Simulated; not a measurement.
# Simulated STM of Cu(110)-(1x2) missing row

Aim: Tersoff-Hamann images and vacuum spectra of Cu(110)-(1x2) missing row.

Method: plane-wave DFT, PBE-D3(BJ), built-in PAW, in the first sound run; inputs show where later runs differ.

## Step 1: The structure

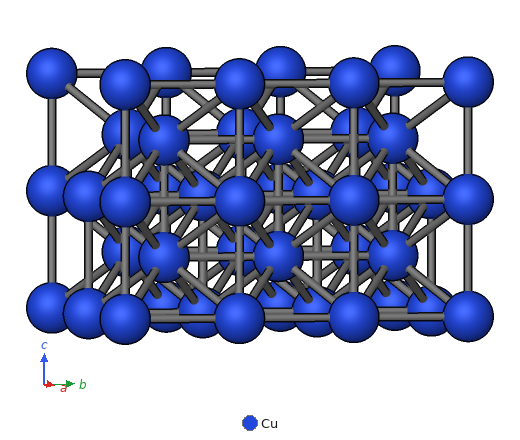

Start, viewed from the side, with the c axis up; copper blue. 1×3×1 cells are drawn. Some periodic images of atoms are drawn too.

The cell holds 9 atoms: 9 Cu. Its edges and angles: a = 7.220 Å, b = 2.553 Å, c = 22.105 Å, α = 90.0°, β = 90.0°, γ = 90.0°. Vacuum lies along c.

## Step 2: Relaxation

The structure is relaxed first, because levels and dipoles at a surface follow the positions of the outer atoms.

input.yaml reads:

```yaml
crystal:
  lattice:
    - [7.22, 0.0, 0.0]
    - [0.0, 2.5526554801, 0.0]
    - [0.0, 0.0, 22.1053109602]
  atoms:
    - { symbol: Cu, position: [0.0, 0.0, 0.384522978] }
    - { symbol: Cu, position: [0.5, 0.0, 0.384522978] }
    - { symbol: Cu, position: [0.25, 0.5, 0.442261489] }
    - { symbol: Cu, position: [0.75, 0.5, 0.442261489] }
    - { symbol: Cu, position: [0.0, 0.0, 0.5] }
    - { symbol: Cu, position: [0.5, 0.0, 0.5] }
    - { symbol: Cu, position: [0.25, 0.5, 0.557738511] }
    - { symbol: Cu, position: [0.75, 0.5, 0.557738511] }
    - { symbol: Cu, position: [0.0, 0.0, 0.615477022] }
kpoints:
  mp_grid: { grid: [4, 11, 1] }
hamiltonian:
  xc: pbe
  dispersion: d3bj
scf:
  occupations: { method: fermi_dirac, width: 0.1 }
  convergence: { dr2_threshold: 1.0e-08 }
efield:
  axis: 3
  dipole_correction: true
  ramp_position: 0.97
  ramp_width: 0.06
relax:
  f_tol: 0.015
  max_steps: 90
  constraints: [{ sites: [0, 1, 2, 3] }]
output:
  write_potential: true
  write_density: true
  volumetric_format: npy
```

Command:

```console
dft run input.yaml --threads 4 --pin off --max-ram 6144MiB --backend cpu --events-out ev --progress --plain --runs-dir out
```

Numbers of over 12 decimals in the logs are rounded to 6 here.

Log:

```text
Engine: dft, x86_64-unknown-linux-gnu
Pseudopotentials: kind: paw
Pseudopotential: Cu, paw, valence charge 19, recommended cutoff 420 eV (normal), Cu.paw
Functional definition: PBE
  parameter kappa = 0.804
  parameter beta = 0.066725
  exchange = pbe_x(kappa = kappa, mu = beta*pi^2/3)
  correlation = pbe_c(beta = beta)
Crystal: 9 atoms, lattice volume = 407.405 Å³
Basis set: ecut = 420 eV, 7981 PW (Γ), exchange–correlation on 100×36×300 points (8 copies of the dense FFT grid, shifted against one another)
Bands: 103, of which v1, the nominal top of the filled ones, is band 86 counted from 1 (85 counted from 0)
Symmetry: 4 space group operations
Space group: Pmm2 (ITA 25), of the structure as read, at distance tolerance 7.4e-5 Å
k-points: 18 of 44
Non-local potential: Cu, projectors of the file, l = 0: 3, l = 1: 2, l = 2: 3, l = 3: 1
PAW form: soft (Blöchl's): semilocal exchange-correlation on the pseudo side does not see the compensation charge
PAW one-centre angular grid: Cu, 590 points (default); XC on 64 Gauss nodes
Initial density: superposition of atomic densities (neutral atoms: chi_scale 0, normalization atom), corrected by the library's trained network
Initial wavefunctions: pseudopotential atomic-orbital guess
Functional: x = pbe(κ = 0.804, μ = 0.219515), c = pbe(β = 0.066725)
SCF iter   1: F=—  HF=-59626.126190 eV  |F-HF|=—  |Δ(HF+E_count)|=         —  Δρ=1.98e-3  dr2=5.23e-2  ethr=1.77e-3  p=-0.020 e·Å  D=-8.92e-3 V/Å  ΔV_dip=0.20 eV  dr2_dipole=6.68e-3  V_vac-E_F(+/−)=4.49/4.29 eV  ⟨swp⟩=9.6  Hψ=8732  notcnv=0  defer=51
efield: sawtooth ramp at fractional position 0.9700 (set: `efield.ramp_position`, or a place that a band, a saddle search or an elastic batch's reference lends), width 0.0600; the density the first Hamiltonian is built on has a dipole p = -0.020 e·Å; the dipole correction subtracts the counter field D = -8.92e-3 V/Å, which shifts the + side's vacuum level by +0.20 eV against the − side's; the planar-averaged density in the ramp window peaks in size at 6.1e-6 e/Å³
preconditioner: auto → LDOS  [metal: Δε(μ)=0.028 eV  Ē_g=7.483 eV  σ=0.100 eV  W_gap=0.07  n_scr=68 (ndim 8)  ℏωp=18.3 eV  f_vac=0.672  D(μ)=2.55/eV (n_scr^D=16)  β→1.0]
SCF iter   2: F=—  HF=-59626.152833 eV  |F-HF|=—  |Δ(HF+E_count)|=   2.66e-2  Δρ=5.05e-3  dr2=7.53e-2  ethr=3.06e-5  p=-0.014 e·Å  D=-6.15e-3 V/Å  ΔV_dip=0.14 eV  dr2_dipole=6.42e-4  V_vac-E_F(+/−)=4.54/4.40 eV  ⟨swp⟩=2.4  Hψ=3697  notcnv=0  defer=106
SCF iter   3: F=—  HF=-59626.146608 eV  |F-HF|=—  |Δ(HF+E_count)|=   6.22e-3  Δρ=4.16e-3  dr2=4.00e-2  ethr=3.06e-5  p=-0.010 e·Å  D=-4.66e-3 V/Å  ΔV_dip=0.10 eV  dr2_dipole=4.95e-5  V_vac-E_F(+/−)=4.51/4.41 eV  ⟨swp⟩=2.0  Hψ=3491  notcnv=0  defer=106
SCF iter   4: F=—  HF=-59626.137484 eV  |F-HF|=—  |Δ(HF+E_count)|=   9.12e-3  Δρ=5.76e-4  dr2=8.30e-4  ethr=2.34e-5  p=-0.012 e·Å  D=-5.34e-3 V/Å  ΔV_dip=0.12 eV  dr2_dipole=3.61e-6  V_vac-E_F(+/−)=4.49/4.38 eV  ⟨swp⟩=2.1  Hψ=2907  notcnv=0  defer=104
SCF iter   5: F=—  HF=-59626.137294 eV  |F-HF|=—  |Δ(HF+E_count)|=   1.90e-4  Δρ=3.57e-4  dr2=3.22e-4  ethr=4.85e-7  p=-0.013 e·Å  D=-5.62e-3 V/Å  ΔV_dip=0.12 eV  dr2_dipole=1.53e-7  V_vac-E_F(+/−)=4.50/4.38 eV  ⟨swp⟩=2.7  Hψ=3630  notcnv=0  defer=103
SCF iter   6: F=—  HF=-59626.137247 eV  |F-HF|=—  |Δ(HF+E_count)|=   4.72e-5  Δρ=4.66e-5  dr2=1.12e-5  ethr=1.89e-7  p=-0.012 e·Å  D=-5.54e-3 V/Å  ΔV_dip=0.12 eV  dr2_dipole=1.67e-8  V_vac-E_F(+/−)=4.50/4.38 eV  ⟨swp⟩=2.0  Hψ=2551  notcnv=0  defer=103
SCF iter   7: F=—  HF=-59626.137116 eV  |F-HF|=—  |Δ(HF+E_count)|=   1.31e-4  Δρ=7.20e-5  dr2=1.44e-5  ethr=6.57e-9  p=-0.012 e·Å  D=-5.50e-3 V/Å  ΔV_dip=0.12 eV  dr2_dipole=2.32e-7  V_vac-E_F(+/−)=4.50/4.38 eV  ⟨swp⟩=2.8  Hψ=3605  notcnv=0  defer=100
SCF iter   8: F=—  HF=-59626.137115 eV  |F-HF|=—  |Δ(HF+E_count)|=   4.24e-7  Δρ=2.49e-5  dr2=2.08e-6  ethr=6.57e-9  p=-0.012 e·Å  D=-5.48e-3 V/Å  ΔV_dip=0.12 eV  dr2_dipole=3.54e-8  V_vac-E_F(+/−)=4.50/4.38 eV  ⟨swp⟩=2.0  Hψ=2652  notcnv=0  defer=100
SCF iter   9: F=—  HF=-59626.137116 eV  |F-HF|=—  |Δ(HF+E_count)|=   2.89e-7  Δρ=8.53e-6  dr2=2.65e-7  ethr=1.22e-9  p=-0.012 e·Å  D=-5.48e-3 V/Å  ΔV_dip=0.12 eV  dr2_dipole=7.80e-9  V_vac-E_F(+/−)=4.50/4.38 eV  ⟨swp⟩=2.0  Hψ=2616  notcnv=0  defer=100
SCF iter  10: F=—  HF=-59626.137116 eV  |F-HF|=—  |Δ(HF+E_count)|=   2.72e-7  Δρ=5.47e-6  dr2=7.73e-8  ethr=1.55e-10  p=-0.012 e·Å  D=-5.47e-3 V/Å  ΔV_dip=0.12 eV  dr2_dipole=3.76e-13  V_vac-E_F(+/−)=4.50/4.38 eV  ⟨swp⟩=2.0  Hψ=2649  notcnv=0  defer=100
SCF iter  11: F=-59626.137116 eV  HF=-59626.137116 eV  |F-HF|=3.17e-8  |Δ(HF+E_count)|=   7.70e-8  Δρ=1.53e-6  dr2=7.29e-9  ethr=5.85e-12  p=-0.012 e·Å  D=-5.47e-3 V/Å  ΔV_dip=0.12 eV  dr2_dipole=7.03e-11  V_vac-E_F(+/−)=4.50/4.38 eV  ⟨swp⟩=7.4  Hψ=12597  notcnv=0
SCF 1 converged in 11 iterations: F = -59626.137116 eV  dr2 = 7.29e-9
  greatest PAW one-centre occupation: 1.000 electrons in one spin orbital (limit 2), on the Cu atom at site 1 (counted from 0), in its partial waves of l = 0
relax step   1: F+E_penalty+E_count = -59626.13711606 eV  Δ(F+E_penalty+E_count) = +0.000e0 eV  max|allowed force component| = 5.568e-1 eV/Å  Δτ_max = 0.0000 Å  (11 SCF iters, accepted)
Initial density: handed on by an earlier stage of this run
Initial wavefunctions: those handed on with the density
iter 1 solved again at ethr=2.17e-5 eV; its pass at ethr=3.10e-3 eV (dr2=3.71e-2 eV) is discarded
SCF iter   1: F=—  HF=-59626.183598 eV  |F-HF|=—  |Δ(HF+E_count)|=         —  Δρ=3.78e-3  dr2=3.50e-2  ethr=2.17e-5  p=-0.012 e·Å  D=-5.47e-3 V/Å  ΔV_dip=0.12 eV  dr2_dipole=1.81e-4  V_vac-E_F(+/−)=4.50/4.37 eV  ⟨swp⟩=2.0  Hψ=6446  notcnv=0  defer=106
efield: sawtooth ramp at fractional position 0.9700 (set: `efield.ramp_position`, or a place that a band, a saddle search or an elastic batch's reference lends), width 0.0600; the density the first Hamiltonian is built on has a dipole p = -0.012 e·Å; the dipole correction subtracts the counter field D = -5.47e-3 V/Å, which shifts the + side's vacuum level by +0.12 eV against the − side's; the planar-averaged density in the ramp window peaks in size at 4.1e-6 e/Å³
preconditioner: auto → LDOS  [metal: Δε(μ)=0.033 eV  Ē_g=7.570 eV  σ=0.100 eV  W_gap=0.08  n_scr=68 (ndim 8)  ℏωp=18.3 eV  f_vac=0.673  D(μ)=2.56/eV (n_scr^D=16)  β→1.0]
SCF iter   2: F=—  HF=-59626.194493 eV  |F-HF|=—  |Δ(HF+E_count)|=   1.09e-2  Δρ=6.43e-3  dr2=1.01e-1  ethr=2.05e-5  p=-0.023 e·Å  D=-1.02e-2 V/Å  ΔV_dip=0.22 eV  dr2_dipole=6.38e-4  V_vac-E_F(+/−)=4.61/4.38 eV  ⟨swp⟩=2.7  Hψ=3502  notcnv=0  defer=106  recentre
[...]
SCF iter   9: F=—  HF=-59626.194053 eV  |F-HF|=—  |Δ(HF+E_count)|=   1.05e-4  Δρ=9.70e-6  dr2=2.91e-7  ethr=2.45e-9  p=-0.016 e·Å  D=-6.98e-3 V/Å  ΔV_dip=0.15 eV  dr2_dipole=1.69e-8  V_vac-E_F(+/−)=4.55/4.40 eV  ⟨swp⟩=2.0  Hψ=2656  notcnv=0  defer=113
SCF iter  10: F=—  HF=-59626.194053 eV  |F-HF|=—  |Δ(HF+E_count)|=   1.80e-7  Δρ=4.80e-6  dr2=5.54e-8  ethr=1.70e-10  p=-0.016 e·Å  D=-6.99e-3 V/Å  ΔV_dip=0.15 eV  dr2_dipole=4.33e-13  V_vac-E_F(+/−)=4.55/4.40 eV  ⟨swp⟩=2.1  Hψ=2765  notcnv=0  defer=113
SCF iter  11: F=—  HF=-59626.194053 eV  |F-HF|=—  |Δ(HF+E_count)|=   1.29e-7  Δρ=1.95e-6  dr2=1.12e-8  ethr=3.24e-11  p=-0.016 e·Å  D=-6.99e-3 V/Å  ΔV_dip=0.15 eV  dr2_dipole=5.21e-12  V_vac-E_F(+/−)=4.55/4.40 eV  ⟨swp⟩=2.1  Hψ=2705  notcnv=0  defer=113
SCF iter  12: F=-59626.194053 eV  HF=-59626.194053 eV  |F-HF|=5.70e-8  |Δ(HF+E_count)|=   1.88e-7  Δρ=1.01e-6  dr2=2.14e-9  ethr=5.85e-12  p=-0.016 e·Å  D=-6.99e-3 V/Å  ΔV_dip=0.15 eV  dr2_dipole=3.94e-11  V_vac-E_F(+/−)=4.55/4.40 eV  ⟨swp⟩=8.7  Hψ=11620  notcnv=0
SCF 3 converged in 12 iterations: F = -59626.194053 eV  dr2 = 2.14e-9
relax step   3: F+E_penalty+E_count = -59626.19405340 eV  Δ(F+E_penalty+E_count) = -2.043e-2 eV  max|allowed force component| = 5.483e-2 eV/Å  Δτ_max = 0.1121 Å  (12 SCF iters, accepted)
SCF iter   1: F=—  HF=-59626.194672 eV  |F-HF|=—  |Δ(HF+E_count)|=         —  Δρ=4.38e-4  dr2=3.98e-4  ethr=4.81e-6  p=-0.016 e·Å  D=-6.99e-3 V/Å  ΔV_dip=0.15 eV  dr2_dipole=1.55e-5  V_vac-E_F(+/−)=4.55/4.40 eV  ⟨swp⟩=2.3  Hψ=3401  notcnv=0  defer=106
efield: sawtooth ramp at fractional position 0.9700 (set: `efield.ramp_position`, or a place that a band, a saddle search or an elastic batch's reference lends), width 0.0600; the density the first Hamiltonian is built on has a dipole p = -0.016 e·Å; the dipole correction subtracts the counter field D = -6.99e-3 V/Å, which shifts the + side's vacuum level by +0.15 eV against the − side's; the planar-averaged density in the ramp window peaks in size at 5.9e-6 e/Å³
preconditioner: auto → LDOS  [metal: Δε(μ)=0.079 eV  Ē_g=7.639 eV  σ=0.100 eV  W_gap=0.19  n_scr=68 (ndim 8)  ℏωp=18.3 eV  f_vac=0.675  D(μ)=2.59/eV (n_scr^D=16)  β→1.0]
SCF iter   2: F=—  HF=-59626.194644 eV  |F-HF|=—  |Δ(HF+E_count)|=   2.79e-5  Δρ=5.16e-4  dr2=6.74e-4  ethr=2.33e-7  p=-0.016 e·Å  D=-6.98e-3 V/Å  ΔV_dip=0.15 eV  dr2_dipole=9.29e-7  V_vac-E_F(+/−)=4.55/4.39 eV  ⟨swp⟩=2.2  Hψ=3680  notcnv=0  defer=106
SCF iter   3: F=—  HF=-59626.194658 eV  |F-HF|=—  |Δ(HF+E_count)|=   1.47e-5  Δρ=5.50e-4  dr2=7.42e-4  ethr=2.33e-7  p=-0.017 e·Å  D=-7.36e-3 V/Å  ΔV_dip=0.16 eV  dr2_dipole=6.55e-6  V_vac-E_F(+/−)=4.56/4.39 eV  ⟨swp⟩=2.2  Hψ=3319  notcnv=0  defer=106
SCF iter   4: F=—  HF=-59626.194545 eV  |F-HF|=—  |Δ(HF+E_count)|=   1.14e-4  Δρ=2.14e-4  dr2=1.15e-4  ethr=2.33e-7  p=-0.016 e·Å  D=-7.30e-3 V/Å  ΔV_dip=0.16 eV  dr2_dipole=1.25e-7  V_vac-E_F(+/−)=4.56/4.39 eV  ⟨swp⟩=2.0  Hψ=2514  notcnv=0  defer=106
SCF iter   5: F=—  HF=-59626.194526 eV  |F-HF|=—  |Δ(HF+E_count)|=   1.83e-5  Δρ=5.67e-5  dr2=7.63e-6  ethr=6.74e-8  p=-0.016 e·Å  D=-7.22e-3 V/Å  ΔV_dip=0.16 eV  dr2_dipole=1.49e-8  V_vac-E_F(+/−)=4.55/4.39 eV  ⟨swp⟩=2.0  Hψ=2479  notcnv=0  defer=106
SCF iter   6: F=—  HF=-59626.194412 eV  |F-HF|=—  |Δ(HF+E_count)|=   1.14e-4  Δρ=1.09e-5  dr2=3.09e-7  ethr=4.46e-9  p=-0.016 e·Å  D=-7.20e-3 V/Å  ΔV_dip=0.16 eV  dr2_dipole=4.33e-9  V_vac-E_F(+/−)=4.55/4.39 eV  ⟨swp⟩=2.0  Hψ=2680  notcnv=0  defer=106
SCF iter   7: F=—  HF=-59626.194412 eV  |F-HF|=—  |Δ(HF+E_count)|=   4.38e-7  Δρ=5.44e-6  dr2=7.92e-8  ethr=1.81e-10  p=-0.016 e·Å  D=-7.19e-3 V/Å  ΔV_dip=0.16 eV  dr2_dipole=2.28e-9  V_vac-E_F(+/−)=4.55/4.39 eV  ⟨swp⟩=2.1  Hψ=3243  notcnv=0  defer=106
SCF iter   8: F=—  HF=-59626.194412 eV  |F-HF|=—  |Δ(HF+E_count)|=   7.97e-8  Δρ=2.26e-6  dr2=1.38e-8  ethr=4.63e-11  p=-0.016 e·Å  D=-7.19e-3 V/Å  ΔV_dip=0.16 eV  dr2_dipole=2.67e-10  V_vac-E_F(+/−)=4.55/4.39 eV  ⟨swp⟩=2.0  Hψ=2574  notcnv=0  defer=106
SCF iter   9: F=-59626.194413 eV  HF=-59626.194413 eV  |F-HF|=9.14e-9  |Δ(HF+E_count)|=   2.29e-8  Δρ=4.31e-7  dr2=8.06e-10  ethr=5.85e-12  p=-0.016 e·Å  D=-7.19e-3 V/Å  ΔV_dip=0.16 eV  dr2_dipole=4.82e-11  V_vac-E_F(+/−)=4.55/4.39 eV  ⟨swp⟩=8.4  Hψ=11323  notcnv=0
SCF 4 converged in 9 iterations: F = -59626.194413 eV  dr2 = 8.06e-10
relax step   4: F+E_penalty+E_count = -59626.19441252 eV  Δ(F+E_penalty+E_count) = -3.591e-4 eV  max|allowed force component| = 1.145e-2 eV/Å  Δτ_max = 0.0066 Å  (9 SCF iters, accepted)
NSCF: frozen V_eff on 18 k-points
the search or the solves at the SCF's close seem to have found levels that the self-consistency loop had missed (the run counts 1). By its estimate they hold under 1e-12 electrons; where the run keeps them, the occupations were computed again with them
SCF converged after 9 iterations
Free energy (F): -59626.194413 eV
Harris-Foulkes:  -59626.194413 eV  (|F-HF|=9.14e-9)
Internal energy: -59626.107785 eV  (E = F + TS)
E sigma→0 (E₀):  -59626.151099 eV
Entropy (-TS):   -0.086627 eV (-9.625 meV/atom)
Fermi energy:    1.100109 eV
Dipole field:    D = -0.007187 V/Å  (p = -0.016181 e·Å, saw-weighted, corrected)
Work function:   Φ+ = 4.5525 eV   Φ− = 4.3936 eV
Levels:          The Fermi level and band energies are counted from a zero that moves with the ramp; work functions are not
--- Per-component energies (eV) ---
  E_band       = -5867.480576
  E_kinetic    = 2696.242790
  E_local      = -329368.252390  (includes V_loc(G=0)·N_el)
  E_nonlocal   = 3528.803202
  E_hartree    = 161203.335543
  E_xc         = -797.478966
  E_vxc        = -1028.296306  (∫ρ·V_xc dr)
  E_paw        = -14985.107656  (= ΣΔE_a)
  E_vpaw       = -4102.265372  (= ΣTr[D̂ρ^β])
  E_aug_tail   = 0.002482  (compensation charges beyond the density's cutoff)
  E_efield     = 0.000058  (sawtooth field / dipole correction)
  E_vefield    = -0.386038  (∫n·V_field dr)
  E_ewald      = 118099.577551
  E_disp       = -3.230401  (pairwise vdW)
  E_smearing   = -0.086627  (= −TS)
  E_closure    = 0.000000  (closes the sum)
  Σ components = -59626.194413   (vs F -59626.194413, Δ=0.00e0)
--- Forces (eV/Å), atoms counted from 1 ---
  atom   1  Cu     0.00000000     0.00000000     0.38007723
  atom   2  Cu     0.00000000     0.00000000     0.46763387
  atom   3  Cu     0.12579373     0.00000000    -0.42838743
  atom   4  Cu    -0.12579373     0.00000000    -0.42838743
  atom   5  Cu     0.00000000     0.00000000     0.01144955
  atom   6  Cu     0.00000000     0.00000000     0.00411635
  atom   7  Cu     0.00160571     0.00000000    -0.00222473
  atom   8  Cu    -0.00160571     0.00000000    -0.00222473
  atom   9  Cu     0.00000000     0.00000000    -0.00207243
  max |Σ_I F_I| component: 1.97e-5 eV/Å
--- Band table (eV; the first three rows and the last of 18) ---
  k-point 0: bands = [... 82 lower, -0.3692, -0.3075, -0.2277, -0.2155, 0.1920, 0.3910, 1.5113, 1.9644, ... 13 higher]
  k-point 1: bands = [... 82 lower, -0.3566, -0.3465, -0.3110, 0.0148, 0.5683, 0.6720, 1.9628, 2.1568, ... 13 higher]
  k-point 2: bands = [... 82 lower, -0.2973, -0.1609, -0.0972, 0.3785, 1.2134, 1.2824, 2.6957, 2.9739, ... 13 higher]
  k-point 17: bands = [... 82 lower, 0.6270, 1.9003, 2.1503, 2.2221, 2.5053, 3.8105, 4.0163, 4.0394, ... 13 higher]
--- Relaxed structure (4 steps of the walk, 4 accepted, 0 SCFs on fresh bases) ---
  F+E_penalty+E_count = -59626.19441252 eV   max|allowed force component| = 1.145e-2 eV/Å
  atoms:
    - { symbol: Cu, position: [0.0, 0.0, 0.384522978] }
    - { symbol: Cu, position: [0.5, 0.0, 0.384522978] }
    - { symbol: Cu, position: [0.25, 0.5, 0.442261] }
    - { symbol: Cu, position: [0.750000, 0.5, 0.442261] }
    - { symbol: Cu, position: [0.0, 0.0, 0.497783] }
    - { symbol: Cu, position: [0.5, 0.0, 0.500949] }
    - { symbol: Cu, position: [0.254477, 0.5, 0.556240] }
    - { symbol: Cu, position: [0.745523, 0.5, 0.556240] }
    - { symbol: Cu, position: [0.0, 0.0, 0.607290] }
```

Wall time 39 s (4 threads of Intel Xeon 6975P-C (Granite Rapids), shared host); peak memory 1.4 GiB; 2.6 min of CPU time.

The steps of the relaxation:

```
step  energy less that of the first step (eV)  largest force component (eV/Å)
   1                                   0.0000                          0.5568
   2                                  -0.0365                          0.3391
   3                                  -0.0569                          0.0548
   4                                  -0.0573                          0.0115
```

The run keeps the 4 symmetry operations that it works with, so distortions that break them were not tested.

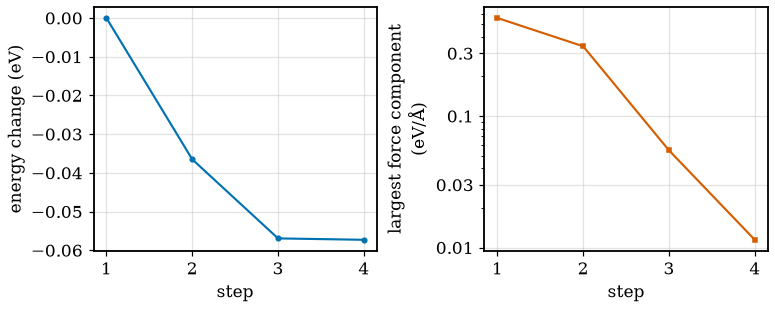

Energy and largest force along the relaxation.

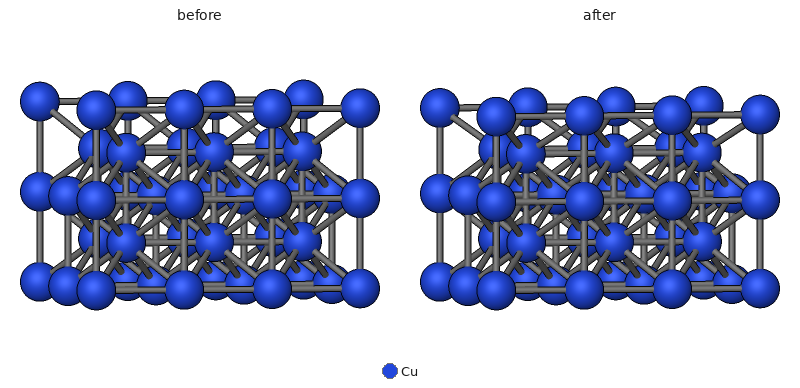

Before and after, at one scale.

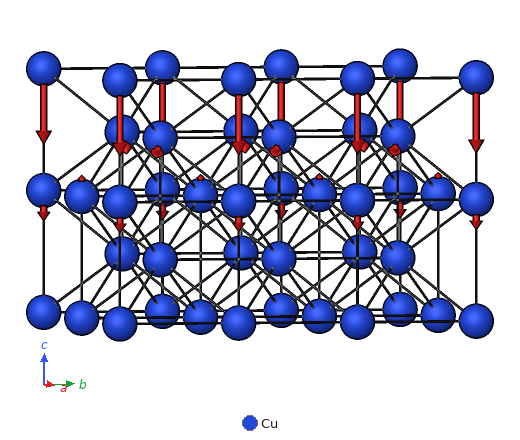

Displacements in the relaxation, exaggerated; the longest in the cell stands for 0.18 Å. 1×3×1 cells are drawn. Some periodic images of atoms are drawn too.

The atoms that moved most (Å):

```
atom      dx     dy      dz  length
 Cu9   0.000  0.000  -0.181   0.181
 Cu5   0.000  0.000  -0.049   0.049
 Cu7   0.032  0.000  -0.033   0.046
 Cu8  -0.032  0.000  -0.033   0.046
 Cu6   0.000  0.000   0.021   0.021
```

Numbers from this step:

- energy at zero smearing: -59626.1511 eV
- work function, upper face: 4.552 eV
- work function, lower face: 4.394 eV
- dipole along the normal: -0.01618 e·Å
- step between the vacuum levels: 0.1589 eV

The relaxation took 4 steps and lowered the energy by 0.057 eV; the largest force on the free atoms ends at 0.011 eV/Å.

The work function of the upper face is 4.55 eV.

[end of part 1 of 3]

[Logs are printed without paths, hosts, clocks, repeated set-up lines and the standing remarks that a program may print on its own settings, such as how far it seeks lower states.]

[Hosts, paths, dates, database ids (printed as entryN), source tags and the programs' standing remarks are cut or masked in the printed files.]
